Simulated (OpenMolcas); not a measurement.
# BNH4 (BH2(NH2)): levels of theory compared

Wanted: a comparison of 6 runs (UHF/STO-3G, PBE/STO-3G, PBE0/STO-3G, UB3LYP/STO-3G, UPBE/STO-3G, CISD/STO-3G) of BNH4 (BH2(NH2)). 

The results are computed with OpenMolcas 26.06.

1 further run of the same task is left out (set aside as unsound or not needed).

## 1. The structure to begin with

BNH4: 6 atoms, total charge 0, spin state singlet. As SMILES, `[H]B([H])N`. The N4–H5 distance was set to 1.258 Å, away from the relaxed value.

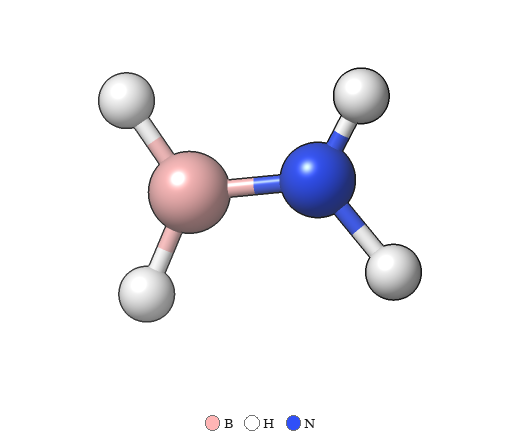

The structure, seen from a chosen angle (boron pink, hydrogen white, nitrogen blue).

## 2. A single-point energy at UHF/STO-3G (run 1)

Input file run.input:

```
* BH4N Hartree-Fock

&GATEWAY
 BasLib = $CurrDir
 Coord
 6
 bohr
 B      1.04955200     1.19640451     0.24836859
 H      2.91690377     1.34597633     1.42716085
 H      0.25482768     2.90031386    -0.91902862
 N     -0.24933235    -1.05968282     0.23415785
 H     -2.26634854    -1.41839063    -0.97332234
 H      0.31117931    -2.60593233     1.19003802
 Basis = STO-3G
 Group = NoSym

&SEWARD

&SCF
 UHF
 Thresholds = 1e-10 1e-07 1e-07 1e-05
 Scramble = 0.25
 PrOrbitals = 1 1
```

The basis set STO-3G is read from a file made from the Basis Set Exchange's data (not shown).

Started as:

```bash
export MOLCAS_MEM=1860
pymolcas run.input > run.log
```

What it wrote:

```text
--- Start Module: gateway ---
[...]
--- Stop Module: gateway /rc=_RC_ALL_IS_WELL_ ---
--- Start Module: seward ---
[...]
      Basis functions           14
--- Stop Module: seward /rc=_RC_ALL_IS_WELL_ ---
--- Start Module: scf ---
[...]
       Convergence after  16 Iterations
[...]
::    Total SCF energy                                -80.4231274788
[...]
      Total spin, S                                    -0.0000000000
[...]
      Total electronic charge=   16.000000
      Total            charge=   -0.000000
[...]
      Dipole Moment (debye):
      Origin of the operator (angstrom)=    0.1693   -0.0263    0.1229
                   X= -9.4564E-01               Y= -1.5708E+00               Z= -3.5409E-02           Total=  1.8338E+00
      Quadrupole Moment (debye*angstrom):
[...]
--- Stop Module: scf /rc=_RC_ALL_IS_WELL_ ---
[...]
```

Run time: 1.8 s. Hardware: 1 thread of Intel Xeon Platinum 8488C (Sapphire Rapids), shared host; peak memory 0.37 GiB.

## 3. The energy at PBE/STO-3G (run 2)

Input file run.inp:

```
&GATEWAY
 BASLIB = $CurrDir
 COORD
 6
 bohr
 B      1.04955200     1.19640451     0.24836859
 H      2.91690377     1.34597633     1.42716085
 H      0.25482768     2.90031386    -0.91902862
 N     -0.24933235    -1.05968282     0.23415785
 H     -2.26634854    -1.41839063    -0.97332234
 H      0.31117931    -2.60593233     1.19003802
 BASIS = STO-3G
 GROUP = NoSym

&SEWARD
 GRIDINPUT
 Grid=UltraFine
 End of Grid

&SCF
 KSDFT = PBE
 THRESHOLDS = 1e-10 1e-07 1e-07 1e-05
 PRORBITALS = 1 1
```

The basis set STO-3G is read from a file made from the Basis Set Exchange's data (not shown).

Started as:

```bash
export MOLCAS_MEM=1860
pymolcas run.inp > run.log
```

What it wrote:

```text
--- Start Module: gateway ---
[...]
--- Stop Module: gateway /rc=_RC_ALL_IS_WELL_ ---
--- Start Module: seward ---
[...]
      Basis functions           14
--- Stop Module: seward /rc=_RC_ALL_IS_WELL_ ---
--- Start Module: scf ---
[...]
       Convergence after  12 Iterations
[...]
::    Total KS-DFT energy                             -80.8441316151
[...]
      Total spin, S                                     0.0000000000
[...]
      Total electronic charge=   16.000000
      Total            charge=   -0.000000
[...]
      Dipole Moment (debye):
      Origin of the operator (angstrom)=    0.1693   -0.0263    0.1229
                   X= -1.2142E+00               Y= -2.0813E+00               Z= -2.2338E-02           Total=  2.4097E+00
      Quadrupole Moment (debye*angstrom):
[...]
--- Stop Module: scf /rc=_RC_ALL_IS_WELL_ ---
[...]
```

It took 3.9 s on 1 thread of Intel Xeon Platinum 8488C (Sapphire Rapids), shared host; peak memory 0.37 GiB.

## 4. The energy at PBE0/STO-3G (run 3)

Input file run.inp:

```
* BH4N Kohn-Sham DFT
>>> EXPORT MOLCAS_PRINT=2

&GATEWAY
 BasLib
 $CurrDir
 Coord
 6
 bohr
 B      1.04955200     1.19640451     0.24836859
 H      2.91690377     1.34597633     1.42716085
 H      0.25482768     2.90031386    -0.91902862
 N     -0.24933235    -1.05968282     0.23415785
 H     -2.26634854    -1.41839063    -0.97332234
 H      0.31117931    -2.60593233     1.19003802
 Basis
 STO-3G
 Group
 NoSym

&SEWARD
 GridInput
 Grid=UltraFine
 End of Grid

&SCF
 KSDFT
 PBE0
 Thresholds
 1e-10 1e-07 1e-07 1e-05
 PrOrbitals
 1 1
```

The basis set STO-3G is read from a file made from the Basis Set Exchange's data (not shown).

Started as:

```bash
export MOLCAS_MEM=1860
pymolcas run.inp > run.log
```

What it wrote:

```text
--- Start Module: gateway ---
[...]
--- Stop Module: gateway /rc=_RC_ALL_IS_WELL_ ---
--- Start Module: seward ---
[...]
      Basis functions           14
--- Stop Module: seward /rc=_RC_ALL_IS_WELL_ ---
--- Start Module: scf ---
[...]
       Convergence after  10 Iterations
[...]
::    Total KS-DFT energy                             -80.8630248534
[...]
      Total spin, S                                     0.0000000000
[...]
      Total electronic charge=   16.000000
      Total            charge=   -0.000000
[...]
      Dipole Moment (debye):
      Origin of the operator (angstrom)=    0.1693   -0.0263    0.1229
                   X= -1.1748E+00               Y= -1.9775E+00               Z= -3.5145E-02           Total=  2.3004E+00
      Quadrupole Moment (debye*angstrom):
[...]
--- Stop Module: scf /rc=_RC_ALL_IS_WELL_ ---
[...]
```

It took 5.1 s on 1 thread of Intel Xeon Platinum 8488C (Sapphire Rapids), shared host; peak memory 0.37 GiB.

Runs 4 to 5 aren't shown in full; the table further down has their settings and results.

## 5. The energy at CISD/STO-3G (run 6)

Input file run.inp:

```
* BH4N CISD
&GATEWAY
BasLib=$CurrDir
Coord
6
bohr
B      1.04955200     1.19640451     0.24836859
H      2.91690377     1.34597633     1.42716085
H      0.25482768     2.90031386    -0.91902862
N     -0.24933235    -1.05968282     0.23415785
H     -2.26634854    -1.41839063    -0.97332234
H      0.31117931    -2.60593233     1.19003802
Basis=STO-3G
Group=NoSym
&SEWARD
&SCF
Thresholds=1e-10 1e-07 1e-07 1e-05
PrOrbitals=1 1
&MOTRA
Frozen=2
&GUGA
Electrons=12
Spin=1
Inactive=6
Active=0
CIAll=1
&CPF
SDCI
```

The basis set STO-3G is read from a file made from the Basis Set Exchange's data (not shown).

Started as:

```bash
export MOLCAS_MEM=1860
pymolcas run.inp > run.log
```

What it wrote:

```text
--- Start Module: gateway ---
[...]
--- Stop Module: gateway /rc=_RC_ALL_IS_WELL_ ---
[...]
      Basis functions           14
[...]
       Convergence after  10 Iterations
[...]
::    Total SCF energy                                -80.4231274788
[...]
      Total spin, S                                     0.0000000000
[...]
      *** WARNING: Default frozen orbitals is overwritten by user input.
      *** Default values:   2
[...]
--- Start Module: guga ---
[...]
--- Stop Module: guga /rc=_RC_ALL_IS_WELL_ ---
--- Start Module: cpf ---
[...]
      Active orbitals                            0       0
[...]
      Spin quantum number                      0.0
[...]
     FINAL CI ENERGY           -80.54874444
     FINAL CORRELATION ENERGY   -0.12561696  REFERENCE ENERGY     -80.42312748
[...]
     REL. CI ENERGY            -80.54874444
[...]
      Total electronic charge=   16.000000
      Total            charge=    0.000000
[...]
      Dipole Moment (debye):
      Origin of the operator (angstrom)=    0.1693   -0.0263    0.1229
                   X= -1.1746E+00               Y= -2.0382E+00               Z= -1.1905E-02           Total=  2.3525E+00
      Quadrupole Moment (debye*angstrom):
[...]
--- Stop Module: cpf /rc=_RC_ALL_IS_WELL_ ---
[...]
```

It took 1.8 s on 1 thread of Intel Xeon Platinum 8488C (Sapphire Rapids), shared host; peak memory 0.37 GiB.

## 6. Overview of the runs

```tsv
run	level	scramble	integration grid	energy (Eh)	dipole moment (D) of the reference	HOMO energy (eV)	LUMO energy (eV)	wall time
1	UHF/STO-3G	0.25	–	-80.423127	1.83	-10.07	9.29	1.8 s
2	PBE/STO-3G	–	UltraFine	-80.844132	2.41	-4.88	2.93	3.9 s
3	PBE0/STO-3G	–	UltraFine	-80.863025	2.30	-6.37	4.25	5.1 s
4	UB3LYP/STO-3G	0.25	UltraFine	-80.967252	2.27	-6.12	3.92	7.2 s
5	UPBE/STO-3G	0.25	UltraFine	-80.844132	2.41	-4.88	2.93	6.6 s
6	CISD/STO-3G	–	–	-80.548744	1.83	-10.07	9.29	1.8 s
```

## 7. Results

| quantity | value |
| --- | --- |
| run 6: total energy | -80.54874 Eh |
| run 6: dipole moment (mean-field density) | 1.83 D |
| run 6: HOMO energy (Hartree–Fock orbitals) | -10.07 eV |
| run 6: LUMO energy (Hartree–Fock orbitals) | 9.29 eV |
| run 6: HOMO–LUMO gap (Hartree–Fock orbitals) | 19.36 eV |
| run 6: correlation energy (2 core orbitals frozen) | -125.6 mEh |

**Reading.** Over runs 1, 2, 3, 4, 5 the dipole moment (its size) runs from 1.83 D (UHF/STO-3G) to 2.41 D (PBE/STO-3G). Over runs 1, 2, 3, 4, 5 the HOMO–LUMO gap runs from 7.81 eV (UPBE/STO-3G) to 19.36 eV (UHF/STO-3G). Exact exchange widens orbital gaps. Totals of different functionals can't be ranked against each other. In runs 1, 2, 3, 4, 5, 6 the basis is minimal, so the values are rough. All runs together took 26 s, the longest 7.2 s.
